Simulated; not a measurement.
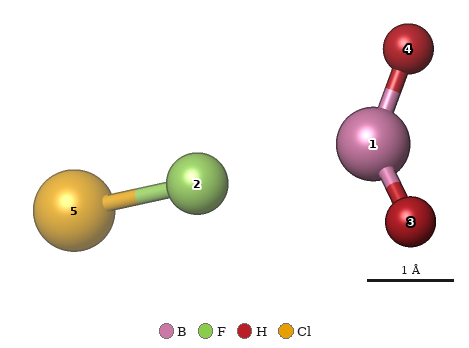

Fig. 1: The input geometry (ball-and-stick view, seen at a tilt; atoms are numbered from 1 in the order of the input).

**Run report: BH2ClF, molecular dynamics (part 1 of 3)**

BH2ClF, multiplicity 2, computed with UHF/def2-SVP.

It belongs to a series of runs on one base structure; here: dynamics from the highest image of the converged band. Figures and captions count atoms from 1; the log counts them from 0 in places.

**Output**
```
Engine: dft, aarch64-unknown-linux-gnu
Functional definition: HF
  exchange = exact_x
  correlation = 0
581 factors; integrals over basis functions are off by at most 4.8e-4 eV
mean field evaluation 1: about -15896.1122 eV, gradient 1.9e1 eV
mean field evaluation 2: about -15896.1955 eV, gradient 1.9e1 eV
mean field evaluation 4: about -15899.1296 eV, gradient 3.8e0 eV
mean field evaluation 8: about -15900.2586 eV, gradient 6.5e-1 eV
mean field evaluation 16: about -15900.3011 eV, gradient 1.1e-2 eV
mean field evaluation 32: about -15898.7896 eV, gradient 2.5e0 eV
mean field evaluation 64: about -15894.1168 eV, gradient 2.5e1 eV
mean field -15900.30107590 eV, -584.3252869283 hartree, gradient 1.3e-5 eV, S^2 0.956194; 0 other end points of the search recorded, 0 dependent functions left out
the calculation of the forces begins
reference -15900.30107590 eV, -584.3252869283 hartree; 17, 16 occupied and 39, 40 virtual orbitals, 581 factors
md step     0: t =     0.00 fs  T =   100.0 K  F+E_penalty+E_count = -15900.30107590 eV  E_kin = 0.038778 eV  conserved = -15900.26229790 eV  (140 SCF iters)
these checks for a lower state are left out or cut short: starts, cluster_reference, orbital_swaps, neighbouring_geometries, increment
581 factors; integrals over basis functions are off by at most 4.8e-4 eV
mean field -15900.30099976 eV, -584.3252841299 hartree, gradient 3.5e-5 eV, S^2 0.961006; 0 other end points of the search recorded, 0 dependent functions left out
the calculation of the forces begins
reference -15900.30099976 eV, -584.3252841299 hartree; 17, 16 occupied and 39, 40 virtual orbitals, 581 factors
md step     1: t =     0.50 fs  T =    99.8 K  F+E_penalty+E_count = -15900.30099976 eV  E_kin = 0.038703 eV  conserved = -15900.26229665 eV  (64 SCF iters)
[... from here on the SCF iterations and repeated set-up lines of each step are left out, up to the last step ...]
md step     2: t =     1.00 fs  T =    99.2 K  F+E_penalty+E_count = -15900.30074486 eV  E_kin = 0.038452 eV  conserved = -15900.26229279 eV  (75 SCF iters)
md step     3: t =     1.50 fs  T =    98.2 K  F+E_penalty+E_count = -15900.30037457 eV  E_kin = 0.038087 eV  conserved = -15900.26228724 eV  (65 SCF iters)
md step     4: t =     2.00 fs  T =    97.2 K  F+E_penalty+E_count = -15900.29997879 eV  E_kin = 0.037697 eV  conserved = -15900.26228132 eV  (68 SCF iters)
md step     5: t =     2.50 fs  T =    96.4 K  F+E_penalty+E_count = -15900.29965332 eV  E_kin = 0.037377 eV  conserved = -15900.26227633 eV  (71 SCF iters)
md step     6: t =     3.00 fs  T =    95.9 K  F+E_penalty+E_count = -15900.29947923 eV  E_kin = 0.037206 eV  conserved = -15900.26227326 eV  (65 SCF iters)
md step     7: t =     3.50 fs  T =    96.0 K  F+E_penalty+E_count = -15900.29950698 eV  E_kin = 0.037234 eV  conserved = -15900.26227263 eV  (69 SCF iters)
md step     8: t =     4.00 fs  T =    96.6 K  F+E_penalty+E_count = -15900.29974859 eV  E_kin = 0.037474 eV  conserved = -15900.26227428 eV  (66 SCF iters)
md step     9: t =     4.50 fs  T =    97.7 K  F+E_penalty+E_count = -15900.30017974 eV  E_kin = 0.037902 eV  conserved = -15900.26227745 eV  (67 SCF iters)
md step    10: t =     5.00 fs  T =    99.2 K  F+E_penalty+E_count = -15900.30075138 eV  E_kin = 0.038470 eV  conserved = -15900.26228121 eV  (67 SCF iters)
md step    11: t =     5.50 fs  T =   100.9 K  F+E_penalty+E_count = -15900.30140703 eV  E_kin = 0.039123 eV  conserved = -15900.26228407 eV  (65 SCF iters)
md step    12: t =     6.00 fs  T =   102.7 K  F+E_penalty+E_count = -15900.30210394 eV  E_kin = 0.039819 eV  conserved = -15900.26228496 eV  (66 SCF iters)
md step    13: t =     6.50 fs  T =   104.6 K  F+E_penalty+E_count = -15900.30283048 eV  E_kin = 0.040547 eV  conserved = -15900.26228324 eV  (64 SCF iters)
md step    14: t =     7.00 fs  T =   106.6 K  F+E_penalty+E_count = -15900.30361623 eV  E_kin = 0.041337 eV  conserved = -15900.26227897 eV  (69 SCF iters)
md step    15: t =     7.50 fs  T =   109.0 K  F+E_penalty+E_count = -15900.30453111 eV  E_kin = 0.042258 eV  conserved = -15900.26227291 eV  (65 SCF iters)
md step    16: t =     8.00 fs  T =   111.9 K  F+E_penalty+E_count = -15900.30567296 eV  E_kin = 0.043407 eV  conserved = -15900.26226640 eV  (66 SCF iters)
md step    17: t =     8.50 fs  T =   115.8 K  F+E_penalty+E_count = -15900.30714665 eV  E_kin = 0.044886 eV  conserved = -15900.26226096 eV  (66 SCF iters)
md step    18: t =     9.00 fs  T =   120.6 K  F+E_penalty+E_count = -15900.30904035 eV  E_kin = 0.046783 eV  conserved = -15900.26225776 eV  (64 SCF iters)
md step    19: t =     9.50 fs  T =   126.7 K  F+E_penalty+E_count = -15900.31140671 eV  E_kin = 0.049149 eV  conserved = -15900.26225747 eV  (69 SCF iters)
md step    20: t =    10.00 fs  T =   134.1 K  F+E_penalty+E_count = -15900.31425377 eV  E_kin = 0.051994 eV  conserved = -15900.26225975 eV  (65 SCF iters)
md step    21: t =    10.50 fs  T =   142.6 K  F+E_penalty+E_count = -15900.31754981 eV  E_kin = 0.055286 eV  conserved = -15900.26226354 eV  (68 SCF iters)
md step    22: t =    11.00 fs  T =   152.1 K  F+E_penalty+E_count = -15900.32123973 eV  E_kin = 0.058972 eV  conserved = -15900.26226736 eV  (66 SCF iters)
md step    23: t =    11.50 fs  T =   162.5 K  F+E_penalty+E_count = -15900.32526816 eV  E_kin = 0.062998 eV  conserved = -15900.26226975 eV  (66 SCF iters)
md step    24: t =    12.00 fs  T =   173.6 K  F+E_penalty+E_count = -15900.32960247 eV  E_kin = 0.067333 eV  conserved = -15900.26226965 eV  (66 SCF iters)
md step    25: t =    12.50 fs  T =   185.6 K  F+E_penalty+E_count = -15900.33424945 eV  E_kin = 0.071983 eV  conserved = -15900.26226667 eV  (67 SCF iters)
md step    26: t =    13.00 fs  T =   198.6 K  F+E_penalty+E_count = -15900.33926172 eV  E_kin = 0.077001 eV  conserved = -15900.26226110 eV  (66 SCF iters)
md step    27: t =    13.50 fs  T =   212.7 K  F+E_penalty+E_count = -15900.34473338 eV  E_kin = 0.082480 eV  conserved = -15900.26225377 eV  (66 SCF iters)
md step    28: t =    14.00 fs  T =   228.3 K  F+E_penalty+E_count = -15900.35078695 eV  E_kin = 0.088541 eV  conserved = -15900.26224579 eV  (68 SCF iters)
md step    29: t =    14.50 fs  T =   245.8 K  F+E_penalty+E_count = -15900.35755575 eV  E_kin = 0.095317 eV  conserved = -15900.26223828 eV  (68 SCF iters)
md step    30: t =    15.00 fs  T =   265.4 K  F+E_penalty+E_count = -15900.36516617 eV  E_kin = 0.102934 eV  conserved = -15900.26223200 eV  (64 SCF iters)
md step    31: t =    15.50 fs  T =   287.5 K  F+E_penalty+E_count = -15900.37372469 eV  E_kin = 0.111497 eV  conserved = -15900.26222751 eV  (67 SCF iters)
md step    32: t =    16.00 fs  T =   312.3 K  F+E_penalty+E_count = -15900.38331112 eV  E_kin = 0.121087 eV  conserved = -15900.26222459 eV  (67 SCF iters)
md step    33: t =    16.50 fs  T =   339.8 K  F+E_penalty+E_count = -15900.39398137 eV  E_kin = 0.131759 eV  conserved = -15900.26222257 eV  (63 SCF iters)
md step    34: t =    17.00 fs  T =   370.2 K  F+E_penalty+E_count = -15900.40577762 eV  E_kin = 0.143557 eV  conserved = -15900.26222043 eV  (64 SCF iters)
md step    35: t =    17.50 fs  T =   403.7 K  F+E_penalty+E_count = -15900.41874461 eV  E_kin = 0.156528 eV  conserved = -15900.26221704 eV  (64 SCF iters)
md step    36: t =    18.00 fs  T =   440.3 K  F+E_penalty+E_count = -15900.43294784 eV  E_kin = 0.170736 eV  conserved = -15900.26221139 eV  (68 SCF iters)
md step    37: t =    18.50 fs  T =   480.4 K  F+E_penalty+E_count = -15900.44848944 eV  E_kin = 0.186287 eV  conserved = -15900.26220276 eV  (70 SCF iters)
md step    38: t =    19.00 fs  T =   524.3 K  F+E_penalty+E_count = -15900.46551803 eV  E_kin = 0.203327 eV  conserved = -15900.26219134 eV  (67 SCF iters)
md step    39: t =    19.50 fs  T =   572.6 K  F+E_penalty+E_count = -15900.48422813 eV  E_kin = 0.222050 eV  conserved = -15900.26217765 eV  (69 SCF iters)
md step    40: t =    20.00 fs  T =   625.8 K  F+E_penalty+E_count = -15900.50485091 eV  E_kin = 0.242688 eV  conserved = -15900.26216272 eV  (360 SCF iters)
md step    41: t =    20.50 fs  T =   684.6 K  F+E_penalty+E_count = -15900.52763730 eV  E_kin = 0.265490 eV  conserved = -15900.26214772 eV  (130 SCF iters)
md step    42: t =    21.00 fs  T =   749.7 K  F+E_penalty+E_count = -15900.55283909 eV  E_kin = 0.290706 eV  conserved = -15900.26213357 eV  (131 SCF iters)
md step    43: t =    21.50 fs  T =   821.5 K  F+E_penalty+E_count = -15900.58069429 eV  E_kin = 0.318574 eV  conserved = -15900.26212061 eV  (134 SCF iters)
md step    44: t =    22.00 fs  T =   900.8 K  F+E_penalty+E_count = -15900.61142191 eV  E_kin = 0.349314 eV  conserved = -15900.26210830 eV  (136 SCF iters)
md step    45: t =    22.50 fs  T =   988.0 K  F+E_penalty+E_count = -15900.64522932 eV  E_kin = 0.383134 eV  conserved = -15900.26209544 eV  (87 SCF iters)
md step    46: t =    23.00 fs  T =  1083.7 K  F+E_penalty+E_count = -15900.68233129 eV  E_kin = 0.420251 eV  conserved = -15900.26208014 eV  (87 SCF iters)
md step    47: t =    23.50 fs  T =  1188.6 K  F+E_penalty+E_count = -15900.72297830 eV  E_kin = 0.460918 eV  conserved = -15900.26206030 eV  (86 SCF iters)
md step    48: t =    24.00 fs  T =  1303.5 K  F+E_penalty+E_count = -15900.76748912 eV  E_kin = 0.505455 eV  conserved = -15900.26203366 eV  (89 SCF iters)
md step    49: t =    24.50 fs  T =  1429.4 K  F+E_penalty+E_count = -15900.81628512 eV  E_kin = 0.554287 eV  conserved = -15900.26199787 eV  (90 SCF iters)
md step    50: t =    25.00 fs  T =  1567.8 K  F+E_penalty+E_count = -15900.86992511 eV  E_kin = 0.607975 eV  conserved = -15900.26195027 eV  (89 SCF iters)
md step    51: t =    25.50 fs  T =  1720.7 K  F+E_penalty+E_count = -15900.92914428 eV  E_kin = 0.667257 eV  conserved = -15900.26188709 eV  (92 SCF iters)
md step    52: t =    26.00 fs  T =  1890.5 K  F+E_penalty+E_count = -15900.99490473 eV  E_kin = 0.733102 eV  conserved = -15900.26180262 eV  (94 SCF iters)
md step    53: t =    26.50 fs  T =  2080.5 K  F+E_penalty+E_count = -15901.06847218 eV  E_kin = 0.806784 eV  conserved = -15900.26168839 eV  (96 SCF iters)
md step    54: t =    27.00 fs  T =  2295.1 K  F+E_penalty+E_count = -15901.15153895 eV  E_kin = 0.890008 eV  conserved = -15900.26153078 eV  (97 SCF iters)
md step    55: t =    27.50 fs  T =  2540.3 K  F+E_penalty+E_count = -15901.24640836 eV  E_kin = 0.985090 eV  conserved = -15900.26131853 eV  (100 SCF iters)
md step    56: t =    28.00 fs  T =  2823.6 K  F+E_penalty+E_count = -15901.35607066 eV  E_kin = 1.094929 eV  conserved = -15900.26114156 eV  (107 SCF iters)
md step    57: t =    28.50 fs  T =  3149.7 K  F+E_penalty+E_count = -15901.48278482 eV  E_kin = 1.221404 eV  conserved = -15900.26138114 eV  (143 SCF iters)
md step    58: t =    29.00 fs  T =  3515.4 K  F+E_penalty+E_count = -15901.62488629 eV  E_kin = 1.363203 eV  conserved = -15900.26168310 eV  (121 SCF iters)
md step    59: t =    29.50 fs  T =  3913.2 K  F+E_penalty+E_count = -15901.77929760 eV  E_kin = 1.517472 eV  conserved = -15900.26182526 eV  (116 SCF iters)
md step    60: t =    30.00 fs  T =  4338.7 K  F+E_penalty+E_count = -15901.94434515 eV  E_kin = 1.682457 eV  conserved = -15900.26188770 eV  (105 SCF iters)
md step    61: t =    30.50 fs  T =  4789.9 K  F+E_penalty+E_count = -15902.11931992 eV  E_kin = 1.857412 eV  conserved = -15900.26190795 eV  (108 SCF iters)
md step    62: t =    31.00 fs  T =  5266.3 K  F+E_penalty+E_count = -15902.30405801 eV  E_kin = 2.042157 eV  conserved = -15900.26190081 eV  (111 SCF iters)
md step    63: t =    31.50 fs  T =  5768.5 K  F+E_penalty+E_count = -15902.49877754 eV  E_kin = 2.236904 eV  conserved = -15900.26187392 eV  (125 SCF iters)
md step    64: t =    32.00 fs  T =  6297.8 K  F+E_penalty+E_count = -15902.70398899 eV  E_kin = 2.442155 eV  conserved = -15900.26183403 eV  (215 SCF iters)
md step    65: t =    32.50 fs  T =  6856.0 K  F+E_penalty+E_count = -15902.92041152 eV  E_kin = 2.658623 eV  conserved = -15900.26178861 eV  (189 SCF iters)
md step    66: t =    33.00 fs  T =  7445.3 K  F+E_penalty+E_count = -15903.14887590 eV  E_kin = 2.887130 eV  conserved = -15900.26174618 eV  (136 SCF iters)
md step    67: t =    33.50 fs  T =  8067.7 K  F+E_penalty+E_count = -15903.39020765 eV  E_kin = 3.128490 eV  conserved = -15900.26171781 eV  (140 SCF iters)
md step    68: t =    34.00 fs  T =  8724.9 K  F+E_penalty+E_count = -15903.64507825 eV  E_kin = 3.383360 eV  conserved = -15900.26171842 eV  (131 SCF iters)
md step    69: t =    34.50 fs  T =  9417.8 K  F+E_penalty+E_count = -15903.91380396 eV  E_kin = 3.652035 eV  conserved = -15900.26176906 eV  (130 SCF iters)
md step    70: t =    35.00 fs  T = 10145.3 K  F+E_penalty+E_count = -15904.19605909 eV  E_kin = 3.934158 eV  conserved = -15900.26190145 eV  (130 SCF iters)
md step    71: t =    35.50 fs  T = 10903.8 K  F+E_penalty+E_count = -15904.49045188 eV  E_kin = 4.228289 eV  conserved = -15900.26216244 eV  (124 SCF iters)
md step    72: t =    36.00 fs  T = 11685.2 K  F+E_penalty+E_count = -15904.79390092 eV  E_kin = 4.531281 eV  conserved = -15900.26262042 eV  (122 SCF iters)
md step    73: t =    36.50 fs  T = 12474.5 K  F+E_penalty+E_count = -15905.10073197 eV  E_kin = 4.837359 eV  conserved = -15900.26337252 eV  (121 SCF iters)
md step    74: t =    37.00 fs  T = 13246.8 K  F+E_penalty+E_count = -15905.40140665 eV  E_kin = 5.136853 eV  conserved = -15900.26455381 eV  (119 SCF iters)
md step    75: t =    37.50 fs  T = 13962.7 K  F+E_penalty+E_count = -15905.68079096 eV  E_kin = 5.414447 eV  conserved = -15900.26634437 eV  (111 SCF iters)
md step    76: t =    38.00 fs  T = 14562.2 K  F+E_penalty+E_count = -15905.91593425 eV  E_kin = 5.646945 eV  conserved = -15900.26898901 eV  (117 SCF iters)
md step    77: t =    38.50 fs  T = 14958.6 K  F+E_penalty+E_count = -15906.07335213 eV  E_kin = 5.800662 eV  conserved = -15900.27269012 eV  (113 SCF iters)
md step    78: t =    39.00 fs  T = 15031.9 K  F+E_penalty+E_count = -15906.10670411 eV  E_kin = 5.829086 eV  conserved = -15900.27761777 eV  (139 SCF iters)
md step    79: t =    39.50 fs  T = 14628.8 K  F+E_penalty+E_count = -15905.95630850 eV  E_kin = 5.672766 eV  conserved = -15900.28354261 eV  (132 SCF iters)
md step    80: t =    40.00 fs  T = 13579.7 K  F+E_penalty+E_count = -15905.55520197 eV  E_kin = 5.265923 eV  conserved = -15900.28927922 eV  (143 SCF iters)
md step    81: t =    40.50 fs  T = 11753.4 K  F+E_penalty+E_count = -15904.84966118 eV  E_kin = 4.557720 eV  conserved = -15900.29194161 eV  (139 SCF iters)
md step    82: t =    41.00 fs  T =  9169.8 K  F+E_penalty+E_count = -15903.84295673 eV  E_kin = 3.555874 eV  conserved = -15900.28708272 eV  (111 SCF iters)
md step    83: t =    41.50 fs  T =  6151.3 K  F+E_penalty+E_count = -15902.65679850 eV  E_kin = 2.385364 eV  conserved = -15900.27143416 eV  (111 SCF iters)
md step    84: t =    42.00 fs  T =  3398.0 K  F+E_penalty+E_count = -15901.56651225 eV  E_kin = 1.317686 eV  conserved = -15900.24882624 eV  (150 SCF iters)
md step    85: t =    42.50 fs  T =  1801.0 K  F+E_penalty+E_count = -15900.93090288 eV  E_kin = 0.698392 eV  conserved = -15900.23251125 eV  (157 SCF iters)
md step    86: t =    43.00 fs  T =  1966.3 K  F+E_penalty+E_count = -15900.99756347 eV  E_kin = 0.762499 eV  conserved = -15900.23506478 eV  (173 SCF iters)
md step    87: t =    43.50 fs  T =  3801.1 K  F+E_penalty+E_count = -15901.72829095 eV  E_kin = 1.473977 eV  conserved = -15900.25431351 eV  (147 SCF iters)
md step    88: t =    44.00 fs  T =  6584.2 K  F+E_penalty+E_count = -15902.82912008 eV  E_kin = 2.553202 eV  conserved = -15900.27591791 eV  (111 SCF iters)
md step    89: t =    44.50 fs  T =  9446.0 K  F+E_penalty+E_count = -15903.95152304 eV  E_kin = 3.662962 eV  conserved = -15900.28856123 eV  (140 SCF iters)
md step    90: t =    45.00 fs  T = 11790.3 K  F+E_penalty+E_count = -15904.86287747 eV  E_kin = 4.572058 eV  conserved = -15900.29081930 eV  (109 SCF iters)
md step    91: t =    45.50 fs  T = 13397.2 K  F+E_penalty+E_count = -15905.48206718 eV  E_kin = 5.195154 eV  conserved = -15900.28691301 eV  (138 SCF iters)
md step    92: t =    46.00 fs  T = 14304.3 K  F+E_penalty+E_count = -15905.82808256 eV  E_kin = 5.546939 eV  conserved = -15900.28114392 eV  (141 SCF iters)
md step    93: t =    46.50 fs  T = 14654.8 K  F+E_penalty+E_count = -15905.95873857 eV  E_kin = 5.682835 eV  conserved = -15900.27590360 eV  (142 SCF iters)
md step    94: t =    47.00 fs  T = 14599.7 K  F+E_penalty+E_count = -15905.93338760 eV  E_kin = 5.661481 eV  conserved = -15900.27190687 eV  (143 SCF iters)
md step    95: t =    47.50 fs  T = 14261.4 K  F+E_penalty+E_count = -15905.79934060 eV  E_kin = 5.530300 eV  conserved = -15900.26904055 eV  (117 SCF iters)
md step    96: t =    48.00 fs  T = 13730.1 K  F+E_penalty+E_count = -15905.59120388 eV  E_kin = 5.324240 eV  conserved = -15900.26696393 eV  (206 SCF iters)
md step    97: t =    48.50 fs  T = 13072.0 K  F+E_penalty+E_count = -15905.33445825 eV  E_kin = 5.069071 eV  conserved = -15900.26538698 eV  (146 SCF iters)
md step    98: t =    49.00 fs  T = 12338.9 K  F+E_penalty+E_count = -15905.04890691 eV  E_kin = 4.784768 eV  conserved = -15900.26413868 eV  (239 SCF iters)
md step    99: t =    49.50 fs  T = 11572.4 K  F+E_penalty+E_count = -15904.75070008 eV  E_kin = 4.487557 eV  conserved = -15900.26314273 eV  (161 SCF iters)
```

The run behind this (5 atoms in its input) needed 3.1 min of wall time on one thread of Arm Neoverse V2, with a peak memory of 0.12 GiB. Launch command: `dft run input.yaml --threads 1 --pin off --max-ram 2048MiB --backend cpu --events-out ev --progress --plain --runs-dir out`. The host was shared, so the time is rough. The program was a development build.
